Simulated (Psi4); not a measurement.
# Single-point calculation of CO2

The run: single-point calculation of CO2. Method and program: MP2/def2-SV(P), RHF (Psi4 1.11).

The geometry comes from this level: GFN2-xTB.

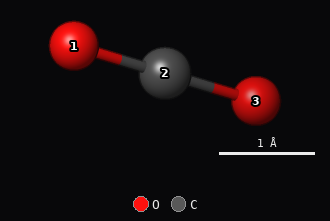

Fig. 1: The input geometry (ball-and-stick view, seen at a tilt; atoms are numbered from 1 in the order of the input). Bond lengths as drawn: C–O 1.14 Å.

Summary:

| quantity | value |
| --- | --- |
| outcome | converged |
| total energy | −187.974691 hartree |
| SCF energy | −187.491994 hartree |
| MP2 energy | −187.974691 hartree |
| correlation energy | −0.482697 hartree |
| basis functions | 45 |
| HOMO of the SCF reference | −14.79 eV |
| LUMO of the SCF reference | 5.81 eV |
| hardware | 1 thread of Intel Xeon (Granite Rapids), 64 GiB of memory available, shared host |
| wall time | 1 s |
| peak memory | 0.17 GiB |

Settings chosen away from the usual ones: cachelevel set to 1; puream set to false; orbital_optimizer_package set to ooo.

The input (run.py):
```python
import psi4

psi4.set_memory('1600 MB')
psi4.set_num_threads(1)
psi4.set_output_file('psi4.out', False)

with open('co2.xyz') as f:
    atoms = ''.join(f.readlines()[2:])
mol = psi4.geometry('0 1\n' + atoms + 'no_reorient\nno_com')

psi4.set_options({
    'basis': 'def2-SV(P)',
    'reference': 'rhf',
    'freeze_core': True,
    'mp2_type': 'conv',
    'cachelevel': 1,
    'puream': False,
    'orbital_optimizer_package': 'ooo',
})

e_tot, wfn = psi4.energy('mp2', return_wfn=True)
print(f'total energy {e_tot:.8f} hartree = {e_tot * 27.211386:.5f} eV')
```

File co2.xyz:
```
3
CO2
O      0.367370    -1.079490     0.087210
C      0.000170     0.000090     0.000100
O     -0.367540     1.079400    -0.087300
```

Launched with:
```bash
python run.py
```

What the program printed:
```
Psi4 1.11 release

   => Loading Basis Set <=

    Name: DEF2-SV(P)
    Role: ORBITAL
    Keyword: BASIS

         ---------------------------------------------------------
                                   SCF
                              RHF Reference
                        1 Threads,   1525 MiB Core
         ---------------------------------------------------------

  ==> Geometry <==

    Molecular point group: c1
    Full point group: C1

    Geometry (in Angstrom), charge = 0, multiplicity = 1:

       Center              X                  Y                   Z               Mass
    ------------   -----------------  -----------------  -----------------  -----------------
         O            0.367370000000    -1.079490000000     0.087210000000    15.994914619570
         C            0.000170000000     0.000090000000     0.000100000000    12.000000000000
         O           -0.367540000000     1.079400000000    -0.087300000000    15.994914619570

  Running in c1 symmetry.

  Rotational constants: A = 18441751.46775  B =      0.40293  C =      0.40293 [cm^-1]
  Rotational constants: A = 552869800234.22681  B =  12079.56474  C =  12079.56447 [MHz]
  Nuclear repulsion =   59.228958234147981

  Charge       = 0
  Multiplicity = 1
  Electrons    = 22
  Nalpha       = 11
  Nbeta        = 11

  ==> Algorithm <==

  SCF Algorithm Type is PK.
  DIIS enabled.
  MOM disabled.
  Fractional occupation disabled.
  Guess Type is SAD.
  Energy threshold   = 1.00e-08
  Density threshold  = 1.00e-08
  Integral threshold = 1.00e-12

  ==> Primary Basis <==

  Basis Set: DEF2-SV(P)
    Blend: DEF2-SV(P)
    Number of shells: 18
    Number of basis functions: 45
    Number of Cartesian functions: 45
    Spherical Harmonics?: false
    Max angular momentum: 2

  ==> Integral Setup <==

  Using in-core PK algorithm.
   Calculation information:
      Number of atoms:                   3
      Number of AO shells:              18
      Number of primitives:             36
      Number of atomic orbitals:        45
      Number of basis functions:        45

      Integral cutoff                 1.00e-12
      Number of threads:                 1

  Performing in-core PK
  Using 1072260 doubles for integral storage.
  We computed 14504 shell quartets total.
  Whereas there are 14706 unique shell quartets.

  ==> DiskJK: Disk-Based J/K Matrices <==

    J tasked:                  Yes
    K tasked:                  Yes
    wK tasked:                  No
    Memory [MiB]:             1144
    Schwarz Cutoff:          1E-12

  Minimum eigenvalue in the overlap matrix is 7.1897450414E-03.
  Reciprocal condition number of the overlap matrix is 1.2467848044E-03.
    Using symmetric orthogonalization.

  ==> Pre-Iterations <==

  SCF Guess: Superposition of Atomic Densities via on-the-fly atomic UHF (no occupation information).

   -------------------------
    Irrep   Nso     Nmo
   -------------------------
     A         45      45
   -------------------------
    Total      45      45
   -------------------------

  ==> Iterations <==

                        Total Energy        Delta E     RMS |[F,P]|

   @RHF iter SAD:  -186.79422938876087   -1.86794e+02   0.00000e+00
   @RHF iter   1:  -187.41270754929269   -1.87413e+02   1.06738e-02 ADIIS+DIIS
   @RHF iter   2:  -187.45526425733243   -4.25567e-02   7.40015e-03 EDIIS+DIIS
   @RHF iter   3:  -187.49183273141711   -3.65685e-02   3.73999e-04 ADIIS+DIIS
   @RHF iter   4:  -187.49198376600083   -1.51035e-04   8.46897e-05 ADIIS+DIIS
   @RHF iter   5:  -187.49199315289502   -9.38689e-06   1.95158e-05 DIIS
   @RHF iter   6:  -187.49199369244650   -5.39551e-07   5.23451e-06 DIIS
   @RHF iter   7:  -187.49199374261110   -5.01646e-08   8.41668e-07 DIIS
   @RHF iter   8:  -187.49199374367345   -1.06235e-09   3.66938e-07 DIIS
   @RHF iter   9:  -187.49199374379214   -1.18689e-10   1.68688e-07 DIIS
   @RHF iter  10:  -187.49199374381476   -2.26237e-11   3.14013e-08 DIIS
   @RHF iter  11:  -187.49199374381556   -7.95808e-13   1.40101e-08 DIIS
   @RHF iter  12:  -187.49199374381573   -1.70530e-13   4.52395e-09 Converged
  Energy and wave function converged.

  ==> Post-Iterations <==

    Orbital Energies [Eh]
    ---------------------

    Doubly Occupied:

       1A    -20.653174     2A    -20.653117     3A    -11.468279
       4A     -1.524750     5A     -1.473409     6A     -0.786236
       7A     -0.742885     8A     -0.723860     9A     -0.723860
      10A     -0.543655    11A     -0.543655

    Virtual:

      12A      0.213352    13A      0.223394    14A      0.223396
      15A      0.471405    16A      0.598649    17A      0.598649
      18A      0.712002    19A      1.006229    20A      1.006286
      21A      1.174835    22A      1.174835    23A      1.380116
      24A      1.381442    25A      1.381452    26A      1.483980
      27A      1.688192    28A      1.775480    29A      1.775480
      30A      1.875457    31A      1.875458    32A      2.898010
      33A      2.898010    34A      3.041051    35A      3.041051
      36A      3.163316    37A      3.163320    38A      3.223989
      39A      3.989497    40A      3.989503    41A      3.990679
      42A      4.304351    43A      5.672867    44A      6.678389
      45A      6.858391

    Final Occupation by Irrep:
              A
    DOCC [    11 ]
    NA   [    11 ]
    NB   [    11 ]

  @RHF Final Energy:  -187.49199374381584

   => Energetics <=

    Nuclear Repulsion Energy =             59.2289582341479814
    One-Electron Energy =                -373.7681440869523044
    Two-Electron Energy =                 127.0471921089884972
    Total Energy =                       -187.4919937438158399

Computation Completed

Properties will be evaluated at   0.000000,   0.000000,   0.000000 [a0]

Properties computed using the SCF density matrix

 Multipole Moments:

 ------------------------------------------------------------------------------------
     Multipole            Electronic (a.u.)      Nuclear  (a.u.)        Total (a.u.)
 ------------------------------------------------------------------------------------

 L = 1.  Multiply by 2.5417464519 to convert [e a0] to [Debye]
 Dipole X            :          0.0009883           -0.0006425            0.0003458
 Dipole Y            :          0.0006890           -0.0003402            0.0003488
 Dipole Z            :          0.0004392           -0.0002268            0.0002125
 Magnitude           :                                                    0.0005352

 ------------------------------------------------------------------------------------

	total time  =          0 seconds =       0.00 minutes
 MINTS: Wrapper to libmints.

   Calculation information:
      Number of threads:                 1
      Number of atoms:                   3
      Number of AO shells:              18
      Number of SO shells:              18
      Number of primitives:             36
      Number of atomic orbitals:        45
      Number of basis functions:        45

      Number of irreps:                  1
      Integral cutoff                 1.00e-12
      Number of functions per irrep: [  45 ]

 OEINTS: Overlap, kinetic, potential, dipole, and quadrupole integrals
         stored in file 35.

      Computing two-electron integrals...done
      Computed 514634 non-zero two-electron integrals.
        Stored in file 33.

  Module OCC Options:
  ----------------------------------------------------------------------------
  ACTIVE                        => (empty)
  BASIS_RELATIVISTIC            => (empty)
  BENCH                         => (empty)
  CACHELEVEL                    => 1               !
  CCL_ENERGY                    => (empty)
  CC_MAXITER                    => (empty)
  CC_TYPE                       => (empty)
  CEPA_OS_SCALE                 => (empty)
  CEPA_SOS_SCALE                => (empty)
  CEPA_SS_SCALE                 => (empty)
  CEPA_TYPE                     => (empty)
  CI_TYPE                       => (empty)
  CUBEPROP_BASIS_FUNCTIONS      => (empty)
  CUBEPROP_FILEPATH             => (empty)
  CUBEPROP_ISOCONTOUR_THRESHOLD => (empty)
  CUBEPROP_ORBITALS             => (empty)
  CUBEPROP_TASKS                => (empty)
  CUBIC_BASIS_TOLERANCE         => (empty)
  CUBIC_BLOCK_MAX_POINTS        => (empty)
  CUBIC_GRID_OVERAGE            => (empty)
  CUBIC_GRID_SPACING            => (empty)
  CUTOFF                        => (empty)
  DDX                           => (empty)
  DEBUG                         => (empty)
  DERTYPE                       => (empty)
  DF_BASIS_CC                   => (empty)
  DIE_IF_NOT_CONVERGED          => (empty)
  DIIS_MAX_VECS                 => (empty)
  DIIS_MIN_VECS                 => (empty)
  DKH_ORDER                     => (empty)
  DOCC                          => (empty)
  DO_DIIS                       => (empty)
  DO_LEVEL_SHIFT                => (empty)
  DO_SCS                        => (empty)
  DO_SOS                        => (empty)
  E3_SCALE                      => (empty)
  EA_POLES                      => (empty)
  EKT_EA                        => (empty)
  EKT_IP                        => (empty)
  EP_EA_POLES                   => (empty)
  EP_IP_POLES                   => (empty)
  EP_MAXITER                    => (empty)
  EXTERNAL_POTENTIAL_SYMMETRY   => (empty)
  E_CONVERGENCE                 => 1e-06           !
  FREEZE_CORE                   => 1               !
  FREEZE_CORE_POLICY            => (empty)
  FROZEN_DOCC                   => (empty)
  FROZEN_UOCC                   => (empty)
  INTEGRAL_PACKAGE              => (empty)
  IP_POLES                      => (empty)
  LEVEL_SHIFT                   => (empty)
  LITERAL_CFOUR                 => (empty)
  LS_THC_BASIS_TOLERANCE        => (empty)
  LS_THC_DF                     => (empty)
  LS_THC_PRUNING_SCHEME         => (empty)
  LS_THC_RADIAL_POINTS          => (empty)
  LS_THC_SPHERICAL_POINTS       => (empty)
  LS_THC_S_EPSILON              => (empty)
  LS_THC_WEIGHTS_TOLERANCE      => (empty)
  MAT_NUM_COLUMN_PRINT          => (empty)
  MAX_MOGRAD_CONVERGENCE        => (empty)
  MAX_RADIAL_MOMENT             => (empty)
  MBIS_D_CONVERGENCE            => (empty)
  MBIS_MAXITER                  => (empty)
  MBIS_PRUNING_SCHEME           => (empty)
  MBIS_RADIAL_POINTS            => (empty)
  MBIS_SPHERICAL_POINTS         => (empty)
  MOGRAD_DAMPING                => (empty)
  MOLDEN_WITH_VIRTUAL           => (empty)
  MO_MAXITER                    => (empty)
  MO_READ                       => (empty)
  MO_STEP_MAX                   => (empty)
  MO_WRITE                      => (empty)
  MP2_OS_SCALE                  => (empty)
  MP2_SOS_SCALE                 => (empty)
  MP2_SOS_SCALE2                => (empty)
  MP2_SS_SCALE                  => (empty)
  MP2_TYPE                      => CONV            !
  MP_TYPE                       => (empty)
  NAT_ORBS                      => (empty)
  NUM_FROZEN_DOCC               => (empty)
  NUM_FROZEN_UOCC               => (empty)
  NUM_GPUS                      => (empty)
  OCC_ORBS_PRINT                => (empty)
  OEPROP                        => (empty)
  OPT_METHOD                    => (empty)
  ORBITAL_OPTIMIZER_PACKAGE     => OOO             !
  ORB_OPT                       => FALSE           !
  ORB_RESP_SOLVER               => (empty)
  ORTH_TYPE                     => (empty)
  OS_SCALE                      => (empty)
  PARENT_SYMMETRY               => (empty)
  PCG_BETA_TYPE                 => (empty)
  PCG_CONVERGENCE               => (empty)
  PCG_MAXITER                   => (empty)
  PCM                           => (empty)
  PE                            => (empty)
  PRINT                         => (empty)
  PRINT_NOONS                   => (empty)
  PROPERTIES                    => (empty)
  PROPERTIES_ORIGIN             => (empty)
  PUREAM                        => FALSE           !
  QC_MODULE                     => (empty)
  RAS1                          => (empty)
  RAS2                          => (empty)
  RAS3                          => (empty)
  RAS4                          => (empty)
  RELATIVISTIC                  => (empty)
  RELAXED                       => (empty)
  REMP_A                        => (empty)
  RESTRICTED_DOCC               => (empty)
  RESTRICTED_UOCC               => (empty)
  RMS_MOGRAD_CONVERGENCE        => (empty)
  R_CONVERGENCE                 => (empty)
  SCF_TYPE                      => (empty)
  SCREENING                     => (empty)
  SCS_TYPE                      => (empty)
  SOCC                          => (empty)
  SOS_TYPE                      => (empty)
  SPIN_SCALE_TYPE               => NONE            !
  SS_SCALE                      => (empty)
  SYMMETRIZE                    => (empty)
  TPDM_ABCD_TYPE                => (empty)
  WFN                           => (empty)
  WFN_TYPE                      => OMP2            !
  WRITER_FILE_LABEL             => (empty)
  ZORA_BASIS_TOLERANCE          => (empty)
  ZORA_NR_DEBUG                 => (empty)
  ZORA_PRUNING_SCHEME           => (empty)
  ZORA_RADIAL_POINTS            => (empty)
  ZORA_SPHERICAL_POINTS         => (empty)

 ==============================================================================
 ==============================================================================
 ==============================================================================

                             MP2

 ==============================================================================
 ==============================================================================
 ==============================================================================

	MO spaces per irreps...

	IRREP   FC    OCC   VIR  FV
	==============================
	   A     3     8    34    0
	==============================

	Memory is   1600 MB
	Cost of iabc is      0 MB
	Cost of abcd is      8 MB
	Switching to the incore algorithm for iabc..
	Switching to the incore algorithm for abcd..

	Computing MP2 energy using SCF MOs (Canonical MP2)...
	==============================================================================
	Nuclear Repulsion Energy (a.u.)    :    59.22895823414798
	SCF Energy (a.u.)                  :  -187.49199374381584
	REF Energy (a.u.)                  :  -187.49199374381584
	Alpha-Alpha Contribution (a.u.)    :    -0.06746539564273
	Alpha-Beta Contribution (a.u.)     :    -0.34776665391744
	Beta-Beta Contribution (a.u.)      :    -0.06746539564273
	Scaled_SS Correlation Energy (a.u.):    -0.04497693042848
	Scaled_OS Correlation Energy (a.u.):    -0.41731998470092
	SCS-MP2 Total Energy (a.u.)        :  -187.95429065894527
	SOS-MP2 Total Energy (a.u.)        :  -187.90931372851676
	SCSN-MP2 Total Energy (a.u.)       :  -187.72947193647821
	SCS-MP2-VDW Total Energy (a.u.)    :  -188.00460045647287
	SOS-PI-MP2 Total Energy (a.u.)     :  -187.97886705930026
	MP2 Correlation Energy (a.u.)      :    -0.48269744520289
	MP2 Total Energy (a.u.)            :  -187.97469118901873
	==============================================================================

	total time  =          0 seconds =       0.00 minutes
```

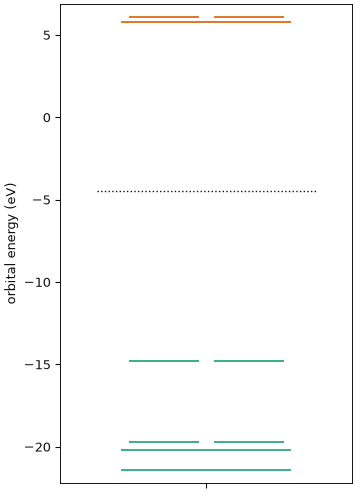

Fig. 2: Orbital energies near the frontier (SCF reference); the dotted line parts filled from empty levels, and levels within 0.02 eV of each other stand side by side. Highest filled −14.79 eV, lowest empty 5.81 eV, 20.60 eV apart.
